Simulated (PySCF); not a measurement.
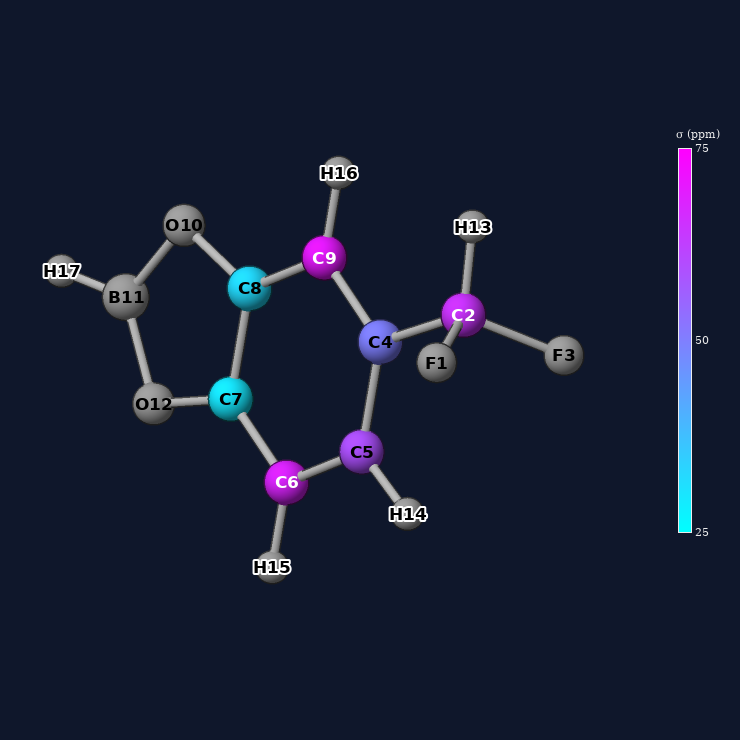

Atoms are coloured by their isotropic NMR shieldings (C only, the others grey). The geometry was computed by an optimisation with GFN2-xTB. No frequency run is at hand to confirm it as a minimum. Method: GIAO PBE0/pcSseg-1 NMR shielding, non-relativistic, gas phase (PySCF 2.14.0).

Give the isotropic NMR shieldings of the C atoms atom by atom.

```tsv
atom	σ (ppm)
C2	64.7
C4	49.9
C5	59.0
C6	68.0
C7	29.6
C8	31.9
C9	70.0
```

The geometry is semi-empirical. Around B such bond lengths and angles can be off by a tenth of an ångström or more and by several degrees, and values that hang on the shape move with them.

Run time: the PBE0/pcSseg-1 NMR shielding run behind this (17 atoms in its input) took 79 s (wall time) on one thread of Arm Neoverse N1, with a peak memory of 0.97 GiB. The host was shared with other jobs, which can slow a run.
